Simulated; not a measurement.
## BH: single-point calculation

The run: single-point calculation of BH. Method and program: B3LYP/6-311+G**, RKS.

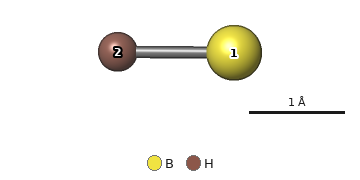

Figure 1. The structure as given in the input (ball-and-stick view, seen on its broad side; atoms are numbered from 1 in the order of the input). Bond lengths as drawn: B–H 1.23 Å.

Summary

| quantity | value |
| --- | --- |
| outcome | converged |
| total energy | −25.297540 hartree |
| basis functions | 28 |
| SCF solution under orbital rotations | stable |
| hardware | 1 thread of Intel Xeon @ 2.70GHz, 189 GiB of memory available, shared host |
| peak memory | 0.081 GiB |

Input
```yaml
basis:
  gaussian:
    orbitals: 6-311+G_st__st_.json
crystal:
  periodic: [false, false, false]
  atoms:
    - {symbol: B, position_ang: [0.000000, 0.000000, -0.616200]}
    - {symbol: H, position_ang: [0.000000, 0.000000, 0.616200]}
hamiltonian:
  xc: {name: B3LYP}
```

Launch command:
```bash
dft run run.yaml --threads 1 --pin off --max-ram 2610MiB --events-out events.jsonl --progress --plain --runs-dir runs
```

Log
```
Functional definition: B3LYP
  name "B3LYP"
  parameter a0 = 0.2
  parameter ax = 0.72
  parameter ac = 0.81
  exchange = (1 - a0 - ax)*slater_x + ax*b88_x + a0*exact_x
  correlation = (1 - ac)*vwn_rpa_c + ac*lyp_c
261 factors; their error is unknown
mean field evaluation 1: about -688.1118 eV, gradient 8.2e0 eV
mean field evaluation 2: about -688.3531 eV, gradient 2.8e0 eV
mean field evaluation 4: about -688.3838 eV, gradient 7.4e-2 eV
mean field evaluation 8: about -688.3809 eV, gradient 3.3e-5 eV
mean field -688.38094565 eV, -25.2975331512 hartree, gradient 4.8e-5 eV, S^2 0.000000; 0 other end points of the search recorded, 0 dependent functions left out
reference -688.38113432 eV, -25.2975400848 hartree; 3, 3 occupied and 25, 25 virtual orbitals, 261 factors
Total energy: -688.38113432 eV, -25.2975400848 hartree
```

Run time: the run behind this (2 atoms in its input) took 0.25 s of wall time on one thread of Intel Xeon at 2.7 GHz. The machine was shared, and the program was a development build.
